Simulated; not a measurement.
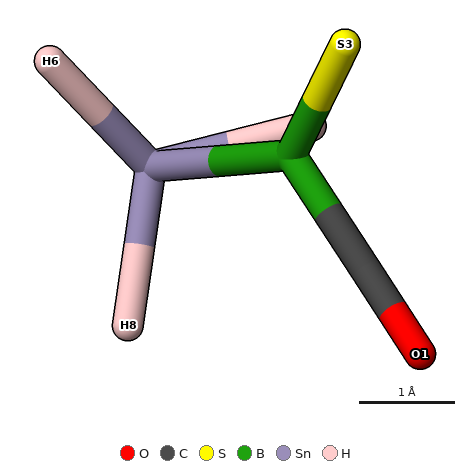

*The input geometry (stick view, seen at a tilt; atoms are numbered from 1 in the order of the input). Sticks mark near contacts.*

## Run report: CH3BOSSn, molecular dynamics (part 1 of 4)

- system: CH3BOSSn
- method: RKS PBE0/def2-SVP

It belongs to a series of runs on one base structure; here: dynamics from the highest image of the converged band. Figures and captions count atoms from 1; the log counts them from 0 in places.

## The input
```yaml
crystal:
  periodic: [false, false, false]
  atoms:
    - { symbol: O, position_ang: [0.820654, -2.340051, 1.369443] }
    - { symbol: C, position_ang: [0.724019, -1.385981, 0.754908] }
    - { symbol: S, position_ang: [2.394212, 0.297747, 0.009227] }
    - { symbol: B, position_ang: [0.703645, -0.039493, 0.032063] }
    - { symbol: Sn, position_ang: [-1.351098, 0.930003, -0.742929] }
    - { symbol: H, position_ang: [-0.770921, 2.493228, -0.431667] }
    - { symbol: H, position_ang: [-0.17396, -0.120109, -1.490606] }
    - { symbol: H, position_ang: [-2.254349, 0.107556, 0.443859] }
basis:
  gaussian: { orbitals: def2-SVP }
hamiltonian:
  xc: pbe0
md:
  timestep: 0.5
  n_steps: 155
  ensemble: nve
  temperature: 100.0
  initial_velocities: maxwell_boltzmann
  seed: 9659
```

Hardware: 2 threads of Intel Xeon @ 2.50GHz (Skylake/Cascade Lake), 12 GiB of memory available, shared host.

Command:
```bash
dft run input.yaml --threads 2 --pin off --max-ram 3072MiB --backend cpu --events-out ev --progress --plain --runs-dir out
```

## What the program printed
```
Engine: dft, x86_64-unknown-linux-gnu
Functional definition: PBE0
  parameter a = 0.25
  parameter kappa = 0.804
  parameter beta = 0.06672455060314922
  exchange = (1 - a)*pbe_x(kappa = kappa, mu = beta*pi^2/3) + a*exact_x
  correlation = pbe_c(beta = beta)
1177 factors; integrals over basis functions are off by at most 3.1e-4 eV
mean field evaluation 1: about -20456.3731 eV, gradient 3.1e1 eV
mean field evaluation 2: about -20453.0869 eV, gradient 4.5e1 eV
mean field evaluation 4: about -20458.8979 eV, gradient 4.2e0 eV
mean field evaluation 8: about -20458.9945 eV, gradient 2.1e-1 eV
mean field evaluation 16: about -20458.9947 eV, gradient 1.8e-4 eV
mean field -20458.99471905 eV, -751.8541883205 hartree, gradient 6.7e-5 eV, S^2 0.000000; 0 other end points of the search recorded, 0 dependent functions left out
the calculation of the forces begins
reference -20458.99474470 eV, -751.8541892632 hartree; 30, 30 occupied and 71, 71 virtual orbitals, 1177 factors
md step     0: t =     0.00 fs  T =   100.0 K  F+E_penalty+E_count = -20458.99471905 eV  E_kin = 0.077556 eV  conserved = -20458.91716305 eV  (30 SCF iters)
these checks for a lower state are left out or cut short: starts, cluster_reference, orbital_swaps, neighbouring_geometries, increment
1177 factors; integrals over basis functions are off by at most 3.1e-4 eV
mean field -20458.99365532 eV, -751.8541492291 hartree, gradient 1.3e-5 eV, S^2 0.000000; 0 other end points of the search recorded, 0 dependent functions left out
the calculation of the forces begins
reference -20458.99368098 eV, -751.8541501719 hartree; 30, 30 occupied and 71, 71 virtual orbitals, 1177 factors
md step     1: t =     0.50 fs  T =    98.6 K  F+E_penalty+E_count = -20458.99365532 eV  E_kin = 0.076501 eV  conserved = -20458.91715461 eV  (30 SCF iters)
[... from here on the SCF iterations and repeated set-up lines of each step are left out, up to the last step ...]
md step     2: t =     1.00 fs  T =    95.0 K  F+E_penalty+E_count = -20458.99081570 eV  E_kin = 0.073683 eV  conserved = -20458.91713258 eV  (30 SCF iters)
md step     3: t =     1.50 fs  T =    89.5 K  F+E_penalty+E_count = -20458.98654859 eV  E_kin = 0.069448 eV  conserved = -20458.91710029 eV  (30 SCF iters)
md step     4: t =     2.00 fs  T =    82.9 K  F+E_penalty+E_count = -20458.98136490 eV  E_kin = 0.064302 eV  conserved = -20458.91706255 eV  (30 SCF iters)
md step     5: t =     2.50 fs  T =    75.9 K  F+E_penalty+E_count = -20458.97586292 eV  E_kin = 0.058838 eV  conserved = -20458.91702460 eV  (29 SCF iters)
md step     6: t =     3.00 fs  T =    69.2 K  F+E_penalty+E_count = -20458.97064500 eV  E_kin = 0.053654 eV  conserved = -20458.91699150 eV  (31 SCF iters)
md step     7: t =     3.50 fs  T =    63.5 K  F+E_penalty+E_count = -20458.96623722 eV  E_kin = 0.049270 eV  conserved = -20458.91696746 eV  (30 SCF iters)
md step     8: t =     4.00 fs  T =    59.4 K  F+E_penalty+E_count = -20458.96302268 eV  E_kin = 0.046068 eV  conserved = -20458.91695518 eV  (31 SCF iters)
md step     9: t =     4.50 fs  T =    57.0 K  F+E_penalty+E_count = -20458.96119738 eV  E_kin = 0.044242 eV  conserved = -20458.91695574 eV  (30 SCF iters)
md step    10: t =     5.00 fs  T =    56.5 K  F+E_penalty+E_count = -20458.96075353 eV  E_kin = 0.043785 eV  conserved = -20458.91696833 eV  (31 SCF iters)
md step    11: t =     5.50 fs  T =    57.4 K  F+E_penalty+E_count = -20458.96149255 eV  E_kin = 0.044502 eV  conserved = -20458.91699039 eV  (30 SCF iters)
md step    12: t =     6.00 fs  T =    59.4 K  F+E_penalty+E_count = -20458.96306578 eV  E_kin = 0.046048 eV  conserved = -20458.91701798 eV  (31 SCF iters)
md step    13: t =     6.50 fs  T =    61.9 K  F+E_penalty+E_count = -20458.96503715 eV  E_kin = 0.047991 eV  conserved = -20458.91704633 eV  (31 SCF iters)
md step    14: t =     7.00 fs  T =    64.3 K  F+E_penalty+E_count = -20458.96695932 eV  E_kin = 0.049889 eV  conserved = -20458.91707046 eV  (31 SCF iters)
md step    15: t =     7.50 fs  T =    66.2 K  F+E_penalty+E_count = -20458.96845231 eV  E_kin = 0.051366 eV  conserved = -20458.91708615 eV  (32 SCF iters)
md step    16: t =     8.00 fs  T =    67.3 K  F+E_penalty+E_count = -20458.96927209 eV  E_kin = 0.052182 eV  conserved = -20458.91709004 eV  (32 SCF iters)
md step    17: t =     8.50 fs  T =    67.4 K  F+E_penalty+E_count = -20458.96935978 eV  E_kin = 0.052279 eV  conserved = -20458.91708103 eV  (32 SCF iters)
md step    18: t =     9.00 fs  T =    66.8 K  F+E_penalty+E_count = -20458.96886003 eV  E_kin = 0.051800 eV  conserved = -20458.91706005 eV  (32 SCF iters)
md step    19: t =     9.50 fs  T =    65.9 K  F+E_penalty+E_count = -20458.96810606 eV  E_kin = 0.051076 eV  conserved = -20458.91703011 eV  (31 SCF iters)
md step    20: t =    10.00 fs  T =    65.2 K  F+E_penalty+E_count = -20458.96757202 eV  E_kin = 0.050576 eV  conserved = -20458.91699582 eV  (31 SCF iters)
md step    21: t =    10.50 fs  T =    65.5 K  F+E_penalty+E_count = -20458.96780022 eV  E_kin = 0.050838 eV  conserved = -20458.91696256 eV  (30 SCF iters)
md step    22: t =    11.00 fs  T =    67.5 K  F+E_penalty+E_count = -20458.96931662 eV  E_kin = 0.052381 eV  conserved = -20458.91693561 eV  (30 SCF iters)
md step    23: t =    11.50 fs  T =    71.7 K  F+E_penalty+E_count = -20458.97254968 eV  E_kin = 0.055631 eV  conserved = -20458.91691880 eV  (30 SCF iters)
md step    24: t =    12.00 fs  T =    78.5 K  F+E_penalty+E_count = -20458.97776902 eV  E_kin = 0.060855 eV  conserved = -20458.91691424 eV  (29 SCF iters)
md step    25: t =    12.50 fs  T =    87.8 K  F+E_penalty+E_count = -20458.98505337 eV  E_kin = 0.068131 eV  conserved = -20458.91692197 eV  (30 SCF iters)
md step    26: t =    13.00 fs  T =    99.7 K  F+E_penalty+E_count = -20458.99429213 eV  E_kin = 0.077352 eV  conserved = -20458.91694021 eV  (30 SCF iters)
md step    27: t =    13.50 fs  T =   113.8 K  F+E_penalty+E_count = -20459.00521592 eV  E_kin = 0.088250 eV  conserved = -20458.91696572 eV  (31 SCF iters)
md step    28: t =    14.00 fs  T =   129.5 K  F+E_penalty+E_count = -20459.01744700 eV  E_kin = 0.100452 eV  conserved = -20458.91699532 eV  (30 SCF iters)
md step    29: t =    14.50 fs  T =   146.4 K  F+E_penalty+E_count = -20459.03055377 eV  E_kin = 0.113527 eV  conserved = -20458.91702632 eV  (36 SCF iters)
md step    30: t =    15.00 fs  T =   163.8 K  F+E_penalty+E_count = -20459.04409739 eV  E_kin = 0.127040 eV  conserved = -20458.91705726 eV  (37 SCF iters)
md step    31: t =    15.50 fs  T =   181.3 K  F+E_penalty+E_count = -20459.05765952 eV  E_kin = 0.140571 eV  conserved = -20458.91708813 eV  (38 SCF iters)
md step    32: t =    16.00 fs  T =   198.2 K  F+E_penalty+E_count = -20459.07084746 eV  E_kin = 0.153727 eV  conserved = -20458.91712049 eV  (37 SCF iters)
md step    33: t =    16.50 fs  T =   214.2 K  F+E_penalty+E_count = -20459.08327791 eV  E_kin = 0.166122 eV  conserved = -20458.91715632 eV  (38 SCF iters)
md step    34: t =    17.00 fs  T =   228.7 K  F+E_penalty+E_count = -20459.09455140 eV  E_kin = 0.177354 eV  conserved = -20458.91719755 eV  (38 SCF iters)
md step    35: t =    17.50 fs  T =   241.1 K  F+E_penalty+E_count = -20459.10423109 eV  E_kin = 0.186988 eV  conserved = -20458.91724318 eV  (38 SCF iters)
md step    36: t =    18.00 fs  T =   250.9 K  F+E_penalty+E_count = -20459.11185430 eV  E_kin = 0.194565 eV  conserved = -20458.91728950 eV  (38 SCF iters)
md step    37: t =    18.50 fs  T =   257.5 K  F+E_penalty+E_count = -20459.11699543 eV  E_kin = 0.199668 eV  conserved = -20458.91732703 eV  (38 SCF iters)
md step    38: t =    19.00 fs  T =   260.5 K  F+E_penalty+E_count = -20459.11940460 eV  E_kin = 0.202063 eV  conserved = -20458.91734137 eV  (32 SCF iters)
md step    39: t =    19.50 fs  T =   260.3 K  F+E_penalty+E_count = -20459.11921317 eV  E_kin = 0.201897 eV  conserved = -20458.91731631 eV  (39 SCF iters)
md step    40: t =    20.00 fs  T =   257.8 K  F+E_penalty+E_count = -20459.11716141 eV  E_kin = 0.199922 eV  conserved = -20458.91723960 eV  (38 SCF iters)
md step    41: t =    20.50 fs  T =   254.8 K  F+E_penalty+E_count = -20459.11475749 eV  E_kin = 0.197646 eV  conserved = -20458.91711161 eV  (38 SCF iters)
md step    42: t =    21.00 fs  T =   254.4 K  F+E_penalty+E_count = -20459.11424312 eV  E_kin = 0.197291 eV  conserved = -20458.91695193 eV  (38 SCF iters)
md step    43: t =    21.50 fs  T =   259.8 K  F+E_penalty+E_count = -20459.11826749 eV  E_kin = 0.201467 eV  conserved = -20458.91680069 eV  (32 SCF iters)
md step    44: t =    22.00 fs  T =   274.1 K  F+E_penalty+E_count = -20459.12927155 eV  E_kin = 0.212564 eV  conserved = -20458.91670717 eV  (31 SCF iters)
md step    45: t =    22.50 fs  T =   299.2 K  F+E_penalty+E_count = -20459.14875339 eV  E_kin = 0.232044 eV  conserved = -20458.91670922 eV  (32 SCF iters)
md step    46: t =    23.00 fs  T =   335.1 K  F+E_penalty+E_count = -20459.17671091 eV  E_kin = 0.259896 eV  conserved = -20458.91681449 eV  (38 SCF iters)
md step    47: t =    23.50 fs  T =   379.8 K  F+E_penalty+E_count = -20459.21153207 eV  E_kin = 0.294536 eV  conserved = -20458.91699613 eV  (37 SCF iters)
md step    48: t =    24.00 fs  T =   429.6 K  F+E_penalty+E_count = -20459.25040328 eV  E_kin = 0.333199 eV  conserved = -20458.91720391 eV  (37 SCF iters)
md step    49: t =    24.50 fs  T =   480.5 K  F+E_penalty+E_count = -20459.29006371 eV  E_kin = 0.372677 eV  conserved = -20458.91738679 eV  (38 SCF iters)
md step    50: t =    25.00 fs  T =   528.7 K  F+E_penalty+E_count = -20459.32758537 eV  E_kin = 0.410075 eV  conserved = -20458.91751042 eV  (38 SCF iters)
md step    51: t =    25.50 fs  T =   571.6 K  F+E_penalty+E_count = -20459.36090950 eV  E_kin = 0.443344 eV  conserved = -20458.91756506 eV  (38 SCF iters)
md step    52: t =    26.00 fs  T =   607.9 K  F+E_penalty+E_count = -20459.38902626 eV  E_kin = 0.471466 eV  conserved = -20458.91756010 eV  (37 SCF iters)
md step    53: t =    26.50 fs  T =   637.4 K  F+E_penalty+E_count = -20459.41185646 eV  E_kin = 0.494341 eV  conserved = -20458.91751514 eV  (37 SCF iters)
md step    54: t =    27.00 fs  T =   660.8 K  F+E_penalty+E_count = -20459.42997107 eV  E_kin = 0.512520 eV  conserved = -20458.91745075 eV  (37 SCF iters)
md step    55: t =    27.50 fs  T =   679.4 K  F+E_penalty+E_count = -20459.44428619 eV  E_kin = 0.526904 eV  conserved = -20458.91738229 eV  (37 SCF iters)
md step    56: t =    28.00 fs  T =   694.3 K  F+E_penalty+E_count = -20459.45582408 eV  E_kin = 0.538505 eV  conserved = -20458.91731891 eV  (31 SCF iters)
md step    57: t =    28.50 fs  T =   707.0 K  F+E_penalty+E_count = -20459.46556907 eV  E_kin = 0.548306 eV  conserved = -20458.91726332 eV  (37 SCF iters)
md step    58: t =    29.00 fs  T =   718.4 K  F+E_penalty+E_count = -20459.47441233 eV  E_kin = 0.557198 eV  conserved = -20458.91721481 eV  (37 SCF iters)
md step    59: t =    29.50 fs  T =   729.8 K  F+E_penalty+E_count = -20459.48315073 eV  E_kin = 0.565979 eV  conserved = -20458.91717182 eV  (37 SCF iters)
md step    60: t =    30.00 fs  T =   741.9 K  F+E_penalty+E_count = -20459.49250469 eV  E_kin = 0.575371 eV  conserved = -20458.91713339 eV  (37 SCF iters)
md step    61: t =    30.50 fs  T =   755.6 K  F+E_penalty+E_count = -20459.50312692 eV  E_kin = 0.586027 eV  conserved = -20458.91710011 eV  (37 SCF iters)
md step    62: t =    31.00 fs  T =   771.7 K  F+E_penalty+E_count = -20459.51558486 eV  E_kin = 0.598510 eV  conserved = -20458.91707524 eV  (37 SCF iters)
md step    63: t =    31.50 fs  T =   790.7 K  F+E_penalty+E_count = -20459.53030808 eV  E_kin = 0.613244 eV  conserved = -20458.91706420 eV  (37 SCF iters)
md step    64: t =    32.00 fs  T =   812.9 K  F+E_penalty+E_count = -20459.54750453 eV  E_kin = 0.630431 eV  conserved = -20458.91707357 eV  (37 SCF iters)
md step    65: t =    32.50 fs  T =   838.0 K  F+E_penalty+E_count = -20459.56705715 eV  E_kin = 0.649946 eV  conserved = -20458.91711110 eV  (37 SCF iters)
md step    66: t =    33.00 fs  T =   865.5 K  F+E_penalty+E_count = -20459.58841422 eV  E_kin = 0.671231 eV  conserved = -20458.91718300 eV  (36 SCF iters)
md step    67: t =    33.50 fs  T =   893.8 K  F+E_penalty+E_count = -20459.61049990 eV  E_kin = 0.693207 eV  conserved = -20458.91729273 eV  (36 SCF iters)
md step    68: t =    34.00 fs  T =   920.9 K  F+E_penalty+E_count = -20459.63167211 eV  E_kin = 0.714233 eV  conserved = -20458.91743906 eV  (36 SCF iters)
md step    69: t =    34.50 fs  T =   944.0 K  F+E_penalty+E_count = -20459.64976279 eV  E_kin = 0.732151 eV  conserved = -20458.91761207 eV  (36 SCF iters)
md step    70: t =    35.00 fs  T =   959.9 K  F+E_penalty+E_count = -20459.66224673 eV  E_kin = 0.744455 eV  conserved = -20458.91779137 eV  (35 SCF iters)
md step    71: t =    35.50 fs  T =   965.3 K  F+E_penalty+E_count = -20459.66657548 eV  E_kin = 0.748632 eV  conserved = -20458.91794366 eV  (36 SCF iters)
md step    72: t =    36.00 fs  T =   957.6 K  F+E_penalty+E_count = -20459.66069715 eV  E_kin = 0.742672 eV  conserved = -20458.91802533 eV  (36 SCF iters)
md step    73: t =    36.50 fs  T =   935.7 K  F+E_penalty+E_count = -20459.64371625 eV  E_kin = 0.725724 eV  conserved = -20458.91799198 eV  (35 SCF iters)
md step    74: t =    37.00 fs  T =   900.9 K  F+E_penalty+E_count = -20459.61654331 eV  E_kin = 0.698728 eV  conserved = -20458.91781569 eV  (31 SCF iters)
md step    75: t =    37.50 fs  T =   857.1 K  F+E_penalty+E_count = -20459.58226403 eV  E_kin = 0.664756 eV  conserved = -20458.91750832 eV  (36 SCF iters)
md step    76: t =    38.00 fs  T =   810.7 K  F+E_penalty+E_count = -20459.54589686 eV  E_kin = 0.628761 eV  conserved = -20458.91713584 eV  (34 SCF iters)
md step    77: t =    38.50 fs  T =   769.2 K  F+E_penalty+E_count = -20459.51335029 eV  E_kin = 0.596544 eV  conserved = -20458.91680670 eV  (35 SCF iters)
md step    78: t =    39.00 fs  T =   739.0 K  F+E_penalty+E_count = -20459.48977564 eV  E_kin = 0.573147 eV  conserved = -20458.91662862 eV  (36 SCF iters)
md step    79: t =    39.50 fs  T =   723.7 K  F+E_penalty+E_count = -20459.47795605 eV  E_kin = 0.561301 eV  conserved = -20458.91665494 eV  (36 SCF iters)
md step    80: t =    40.00 fs  T =   722.9 K  F+E_penalty+E_count = -20459.47750875 eV  E_kin = 0.560652 eV  conserved = -20458.91685715 eV  (35 SCF iters)
md step    81: t =    40.50 fs  T =   732.6 K  F+E_penalty+E_count = -20459.48529415 eV  E_kin = 0.568149 eV  conserved = -20458.91714474 eV  (36 SCF iters)
md step    82: t =    41.00 fs  T =   747.0 K  F+E_penalty+E_count = -20459.49675259 eV  E_kin = 0.579337 eV  conserved = -20458.91741548 eV  (36 SCF iters)
md step    83: t =    41.50 fs  T =   760.5 K  F+E_penalty+E_count = -20459.50744610 eV  E_kin = 0.589846 eV  conserved = -20458.91759999 eV  (36 SCF iters)
md step    84: t =    42.00 fs  T =   769.1 K  F+E_penalty+E_count = -20459.51415012 eV  E_kin = 0.596474 eV  conserved = -20458.91767646 eV  (35 SCF iters)
md step    85: t =    42.50 fs  T =   770.5 K  F+E_penalty+E_count = -20459.51524999 eV  E_kin = 0.597590 eV  conserved = -20458.91766014 eV  (36 SCF iters)
md step    86: t =    43.00 fs  T =   764.6 K  F+E_penalty+E_count = -20459.51057598 eV  E_kin = 0.592993 eV  conserved = -20458.91758265 eV  (36 SCF iters)
md step    87: t =    43.50 fs  T =   752.4 K  F+E_penalty+E_count = -20459.50096737 eV  E_kin = 0.583493 eV  conserved = -20458.91747467 eV  (36 SCF iters)
md step    88: t =    44.00 fs  T =   735.5 K  F+E_penalty+E_count = -20459.48781536 eV  E_kin = 0.570456 eV  conserved = -20458.91735926 eV  (36 SCF iters)
md step    89: t =    44.50 fs  T =   716.2 K  F+E_penalty+E_count = -20459.47271023 eV  E_kin = 0.555460 eV  conserved = -20458.91724993 eV  (35 SCF iters)
md step    90: t =    45.00 fs  T =   696.4 K  F+E_penalty+E_count = -20459.45722170 eV  E_kin = 0.540069 eV  conserved = -20458.91715286 eV  (36 SCF iters)
md step    91: t =    45.50 fs  T =   677.9 K  F+E_penalty+E_count = -20459.44278542 eV  E_kin = 0.525715 eV  conserved = -20458.91707021 eV  (36 SCF iters)
md step    92: t =    46.00 fs  T =   662.3 K  F+E_penalty+E_count = -20459.43065320 eV  E_kin = 0.513651 eV  conserved = -20458.91700217 eV  (31 SCF iters)
md step    93: t =    46.50 fs  T =   651.0 K  F+E_penalty+E_count = -20459.42187384 eV  E_kin = 0.504925 eV  conserved = -20458.91694888 eV  (36 SCF iters)
md step    94: t =    47.00 fs  T =   645.2 K  F+E_penalty+E_count = -20459.41728186 eV  E_kin = 0.500371 eV  conserved = -20458.91691039 eV  (36 SCF iters)
```

Run time: the PBE0/def2-SVP dynamics run behind this (8 atoms in its input) took 11 min on 2 threads of Intel Xeon Platinum 8259CL (Skylake/Cascade Lake). The machine was shared, so the time is rough. The program was a development build.
